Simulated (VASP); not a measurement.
Run report: AlSiCN, potential calculation (part 1 of 2)

System: AlSiCN (interface cell, 16 atoms in the cell).
Method: Kohn-Sham DFT of a periodic cell, LDA, VASP PAW LDA potentials, recommended, no spin polarisation (VASP 6.6.1).

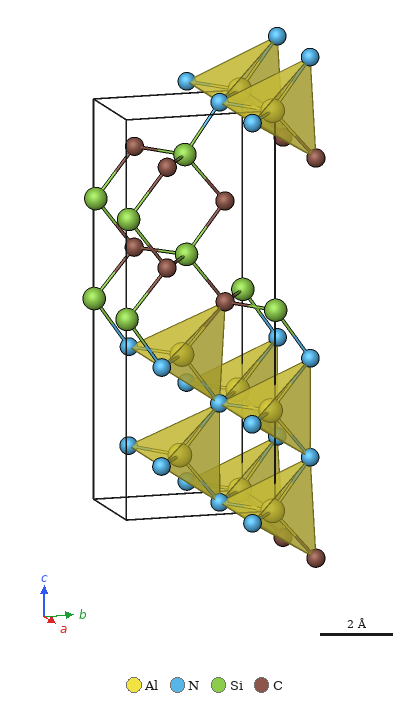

Figure 1. The input geometry (polyhedral view of the cell of the calculation, seen slightly off an axis; polyhedra are completed across the faces of the cell). An atom can appear more than once, as a periodic image.

### INCAR
```
SYSTEM = AlSiCN
PREC = Accurate
ENCUT = 220
EDIFF = 1E-6
ISMEAR = 0
SIGMA = 0.05
LREAL = .False.
LASPH = .True.
NELM = 80
ALGO = Normal
ISIF = 2
LWAVE = .False.
LCHARG = .True.
GGA = CA
LVHAR = .True.
KPAR = 2
```

### KPOINTS
```
Automatic mesh
0
Gamma
  3 2 1
  0 0 0
```

### POSCAR
```
AlSiCN                                  
1.0
    3.0836857290      0.0000000000      0.0000000000
    0.0000000000      4.3609901800      0.0000000000
    0.0000000000      0.0000000000     11.4372869323
  Al              N               Si              C             
     4     4     4     4
Direct
     0.0000000000000000    0.9847520304946923    0.0003306581528403
     0.5000000000000000    0.4709269771524370    0.1254190454120634
     0.0000000000000000    0.9709166532124465    0.2513564343951497
     0.5000000000000000    0.4847394372808174    0.3764365169756889
     0.0000000000000000    0.2364135935681885    0.1284171692144056
     0.5000000000000000    0.7385145757043005    0.0010487128343550
     0.0000000000000000    0.2385267250346689    0.3757166586964732
     0.5000000000000000    0.7364151750140883    0.2483600904236096
     0.0000000000000000    0.0046973767082648    0.5011623695250592
     0.5000000000000000    0.5155067432578251    0.6259905525981910
     0.0000000000000000    0.0154944368221236    0.7507644205534906
     0.5000000000000000    0.5046926439252417    0.8756014208384075
     0.0000000000000000    0.2737017503696744    0.6233842166185631
     0.5000000000000000    0.7755099056316573    0.5014953458072238
     0.0000000000000000    0.2754972885974373    0.8752594303121137
     0.5000000000000000    0.7736946872261361    0.7533759688423604
```

Launched with:
```bash
cat potpaw_LDA.64/Al/POTCAR potpaw_LDA.64/N/POTCAR potpaw_LDA.64/Si/POTCAR potpaw_LDA.64/C/POTCAR > POTCAR
mpirun -np 8 vasp_std > vasp.out
```

### OSZICAR
```
N       E                     dE             d eps       ncg     rms          rms(c)
DAV:   1     0.922104436914E+02    0.92210E+02   -0.17383E+04   352   0.650E+02
DAV:   2    -0.133061669189E+03   -0.22527E+03   -0.21341E+03   452   0.177E+02
DAV:   3    -0.143981811009E+03   -0.10920E+02   -0.10847E+02   432   0.409E+01
DAV:   4    -0.144085489996E+03   -0.10368E+00   -0.10353E+00   424   0.431E+00
DAV:   5    -0.144087227653E+03   -0.17377E-02   -0.17371E-02   424   0.506E-01    0.269E+01
DAV:   6    -0.131134566862E+03    0.12953E+02   -0.33752E+01   412   0.205E+01    0.138E+01
DAV:   7    -0.130122101562E+03    0.10125E+01   -0.39789E+00   424   0.680E+00    0.544E+00
DAV:   8    -0.129949535041E+03    0.17257E+00   -0.36370E-01   404   0.253E+00    0.138E+00
DAV:   9    -0.129932052654E+03    0.17482E-01   -0.38537E-02   408   0.849E-01    0.263E-01
DAV:  10    -0.129932059148E+03   -0.64939E-05   -0.47699E-03   420   0.323E-01    0.123E-01
DAV:  11    -0.129931971577E+03    0.87571E-04   -0.58810E-04   452   0.129E-01    0.543E-02
DAV:  12    -0.129931979096E+03   -0.75182E-05   -0.85112E-05   392   0.404E-02    0.149E-02
DAV:  13    -0.129931978273E+03    0.82286E-06   -0.11492E-05   412   0.165E-02    0.689E-03
DAV:  14    -0.129931977870E+03    0.40306E-06   -0.15230E-06   228   0.667E-03
   1 F= -.12993198E+03 E0= -.12993198E+03  d E =-.287586E-18
```

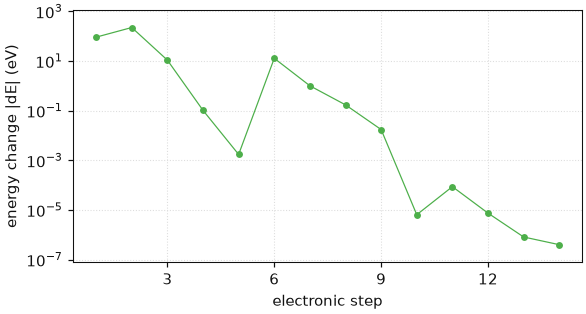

Figure 2. Convergence of the self-consistent field: energy change |dE| against the electronic step. It takes 14 electronic steps. The density is held fixed in the first few steps, and dE rises again when its update begins.

### Parts of OUTCAR
```
SYSTEM = AlSiCN
   PREC = Accurate
   ENCUT = 220
   EDIFF = 1E-6
   ISMEAR = 0
   LREAL = .False.
   LASPH = .True.
   NELM = 80
   ISIF = 2
   GGA = CA

 ion  position               nearest neighbor table
   1  0.000  0.985  0.000-   5 1.83   6 1.88   6 1.88  15 1.91  11 2.86   3 2.87  12 2.97  12 2.97
                             2 2.99   2 2.99   2 3.07   2 3.07  12 3.09  12 3.09
   2  0.500  0.471  0.125-   8 1.82   6 1.84   5 1.85   5 1.85  12 2.86   4 2.87   1 2.99   1 2.99
                             3 3.03   3 3.03   3 3.03   3 3.03   1 3.07   1 3.07
   3  0.000  0.971  0.251-   5 1.82   7 1.84   8 1.85   8 1.85   9 2.86   1 2.87   4 2.99   4 2.99
                             2 3.03   2 3.03   2 3.03   2 3.03   4 3.07   4 3.07
   4  0.500  0.485  0.376-   8 1.83   7 1.88   7 1.88  14 1.91  10 2.86   2 2.87   9 2.97   9 2.97
                             3 2.99   3 2.99   3 3.07   3 3.07   9 3.09   9 3.09
   5  0.000  0.236  0.128-   3 1.82   1 1.83   2 1.85   2 1.85
   6  0.500  0.739  0.001-  12 1.76   2 1.84   1 1.88   1 1.88
   7  0.000  0.239  0.376-   9 1.76   3 1.84   4 1.88   4 1.88
   8  0.500  0.736  0.248-   2 1.82   4 1.83   3 1.85   3 1.85
   9  0.000  0.005  0.501-   7 1.76  13 1.82  14 1.84  14 1.84  11 2.86   3 2.86   4 2.97   4 2.97
                            10 2.99  10 2.99  10 3.06  10 3.06   4 3.09   4 3.09
  10  0.500  0.516  0.626-  14 1.82  16 1.84  13 1.87  13 1.87  12 2.86   4 2.86   9 2.99   9 2.99
                            11 3.03  11 3.03  11 3.03  11 3.03   9 3.06   9 3.06
  11  0.000  0.015  0.751-  15 1.82  13 1.84  16 1.87  16 1.87   9 2.86   1 2.86  12 2.99  12 2.99
                            10 3.03  10 3.03  10 3.03  10 3.03  12 3.06  12 3.06
  12  0.500  0.505  0.876-   6 1.76  16 1.82  15 1.84  15 1.84  10 2.86   2 2.86   1 2.97   1 2.97
                            11 2.99  11 2.99  11 3.06  11 3.06   1 3.09   1 3.09
  13  0.000  0.274  0.623-   9 1.82  11 1.84  10 1.87  10 1.87
  14  0.500  0.776  0.501-  10 1.82   9 1.84   9 1.84   4 1.91
  15  0.000  0.275  0.875-  11 1.82  12 1.84  12 1.84   1 1.91
  16  0.500  0.774  0.753-  12 1.82  10 1.84  11 1.87  11 1.87

  LATTYP: Found a simple orthorhombic cell.
 ALAT       =     3.0836857290
 B/A-ratio  =     1.4142135624
 C/A-ratio  =     3.7089664568

  Lattice vectors:

 A1 = (   3.0836857290,   0.0000000000,   0.0000000000)
 A2 = (   0.0000000000,   4.3609901800,   0.0000000000)
 A3 = (   0.0000000000,   0.0000000000,  11.4372869323)

Analysis of symmetry for initial positions (statically):
=====================================================================
 Subroutine PRICEL returns:
 Original cell was already a primitive cell.

 Routine SETGRP: Setting up the symmetry group for a
 simple orthorhombic supercell.

 Subroutine GETGRP returns: Found  2 space group operations
 (whereof  2 operations were pure point group operations)
 out of a pool of  8 trial point group operations.

The static configuration has the point symmetry C_1h.

Analysis of symmetry for dynamics (positions and initial velocities):
=====================================================================
 Subroutine PRICEL returns:
 Original cell was already a primitive cell.

 Routine SETGRP: Setting up the symmetry group for a
 simple orthorhombic supercell.

 Subroutine GETGRP returns: Found  2 space group operations
 (whereof  2 operations were pure point group operations)
 out of a pool of  8 trial point group operations.

The dynamic configuration has the point symmetry C_1h.

 Subroutine INISYM returns: Found  2 space group operations
 (whereof  2 operations are pure point group operations),
 and found     1 'primitive' translations

----------------------------------------------------------------------------------------

                                     Primitive cell

  volume of cell :     153.8078

  direct lattice vectors                    reciprocal lattice vectors
     3.083685729  0.000000000  0.000000000     0.324287261  0.000000000  0.000000000
     0.000000000  4.360990180  0.000000000     0.000000000  0.229305722  0.000000000
     0.000000000  0.000000000 11.437286932     0.000000000  0.000000000  0.087433323

  length of vectors
     3.083685729  4.360990180 11.437286932     0.324287261  0.229305722  0.087433323

  position of ions in fractional coordinates (direct lattice)
     0.000000000  0.984752030  0.000330658
     0.500000000  0.470926977  0.125419045
     0.000000000  0.970916653  0.251356434
     0.500000000  0.484739437  0.376436517
     0.000000000  0.236413594  0.128417169
     0.500000000  0.738514576  0.001048713
     0.000000000  0.238526725  0.375716659
     0.500000000  0.736415175  0.248360090
     0.000000000  0.004697377  0.501162370
     0.500000000  0.515506743  0.625990553
     0.000000000  0.015494437  0.750764421
     0.500000000  0.504692644  0.875601421
     0.000000000  0.273701750  0.623384217
     0.500000000  0.775509906  0.501495346
     0.000000000  0.275497289  0.875259430
     0.500000000  0.773694687  0.753375969

  ion indices of the primitive-cell ions
   primitive index   ion index
                 1           1
                 2           2
                 3           3
                 4           4
                 5           5
                 6           6
                 7           7
                 8           8
                 9           9
                10          10
                11          11
                12          12
                13          13
                14          14
                15          15
                16          16

----------------------------------------------------------------------------------------

 KPOINTS: Automatic mesh

Automatic generation of k-mesh.
 Grid dimensions read from file:
 generate k-points for:    3    2    1

 Generating k-lattice:

  Cartesian coordinates                     Fractional coordinates (reciprocal lattice)
     0.108095754  0.000000000  0.000000000     0.333333333  0.000000000  0.000000000
     0.000000000  0.114652861  0.000000000     0.000000000  0.500000000  0.000000000
     0.000000000  0.000000000  0.087433323     0.000000000  0.000000000  1.000000000

  Length of vectors
     0.108095754  0.114652861  0.087433323

  Shift w.r.t. Gamma in fractional coordinates (k-lattice)
     0.000000000  0.000000000  0.000000000

 Subroutine IBZKPT returns following result:
 ===========================================

 Found      4 irreducible k-points:

 Following reciprocal coordinates:
            Coordinates               Weight
  0.000000  0.000000  0.000000      1.000000
  0.333333  0.000000  0.000000      2.000000
  0.000000  0.500000  0.000000      1.000000
  0.333333  0.500000  0.000000      2.000000
   k-points           NKPTS =      4   k-points in BZ     NKDIM =      4   number of bands    NBANDS=     44
   number of dos      NEDOS =    301   number of ions     NIONS =     16
   total plane-waves  NPLWV =  21504
   dimension x,y,z NGX =    16 NGY =   24 NGZ =   56
   dimension x,y,z NGXF=    32 NGYF=   48 NGZF=  112
   ions per type =               4   4   4   4
   NGX,Y,Z   is equivalent  to a cutoff of   8.63,  9.15,  8.14 a.u.
   NGXF,Y,Z  is equivalent  to a cutoff of  17.25, 18.30, 16.28 a.u.
 SYSTEM =  AlSiCN
   PREC   = accura    normal or accurate (medium, high low for compatibility)
   ISTART =      0    job   : 0-new  1-cont  2-samecut
   ICHARG =      2    charge: 1-file 2-atom 10-const
   ISPIN  =      1    spin polarized calculation?
   LNONCOLLINEAR =      F non collinear calculations
   LSORBIT =      F    spin-orbit coupling
   LASPH  =      T    aspherical Exc in radial PAW
   ENCUT  =  220.0 eV  16.17 Ry    4.02 a.u.   3.73  5.27 13.83*2*pi/ulx,y,z
   NELM   =     80;   NELMIN=  2; NELMDL= -5     # of ELM steps
   EDIFF  = 0.1E-05   stopping-criterion for ELM
   LREAL  =      F    real-space projection
   EDIFFG = 0.1E-04   stopping-criterion for IOM
   NSW    =      0    number of steps for IOM
   IBRION =     -1    ionic relax: 0-MD 1-quasi-New 2-CG
   NFREE  =      0    steps in history (QN), initial steepest desc. (CG)
   ISIF   =      2    stress and relaxation
   ISYM   =      2    0-nonsym 1-usesym 2-fastsym
   POTIM  = 0.5000    time-step for ionic-motion
   TEBEG  =    0.0;   TEEND  =   0.0 temperature during run
   PSTRESS=    0.0 pullay stress
   NELECT =      64.0000    total number of electrons
   NUPDOWN=      -1.0000    fix difference up-down
   EMIN   =  10.00;   EMAX   =-10.00  energy-range for DOS
   EFERMI =   0.00;   METHOD = LEGACY
   ISMEAR =     0;   SIGMA  =   0.05  broadening in eV -4-tet -1-fermi 0-gaus
   EFERMI_NEDOS =   21; number of points for ismear=-14 and -15
   IALGO  =     38    algorithm
   IMIX   =      4    mixing-type and parameters
     AMIX     =   0.40;   BMIX     =  1.00
     AMIX_MAG =   1.60;   BMIX_MAG =  1.00
  volume/ion in A,a.u.               =       9.61        64.87
  Fermi-wavevector in a.u.,A,eV,Ry     =   1.222199  2.309622 20.323994  1.493771
  Thomas-Fermi vector in A             =   2.357355
   LORBIT       =      0    0 simple, 1 ext, 2 COOP (PROOUT), +10 PAW based schemes
   GGA     = CA    functional components
   LHFCALC =     F    Hartree Fock is set to
   AEXX    =    0.0000 exact exchange contribution
   IVDW    =     0    specifies the selected vdW correction
   LEPSILON=     F    determine dielectric tensor
   LRPA    =     F    only Hartree local field effects (RPA)
 non-spin polarized calculation
 Gauss-broadening in eV      SIGMA  =   0.05
  energy-cutoff  :      220.00
  volume of cell :      153.81
 maximum number of plane-waves:      1167
 NGX is ok and might be reduce to    16
   NGX =  7   NGY = 11   NGZ = 27

 number of electron      63.9999974 magnetization

 Free energy of the ion-electron system (eV)
  ---------------------------------------------------
  ext. energy  EPLUGINS =         0.00000000
  ---------------------------------------------------
  free energy    TOTEN  =      -129.93197787 eV

  energy without entropy =     -129.93197787  energy(sigma->0) =     -129.93197787

 E-fermi :   8.8167     XC(G=0): -11.7618     alpha+bet :-17.5744
```

Timing: the VASP run behind this (16 atoms in its input) took 3.6 s (wall time) on 8 MPI ranks of Intel Xeon Platinum 8559C (Emerald Rapids). The host was shared, so the time is rough.
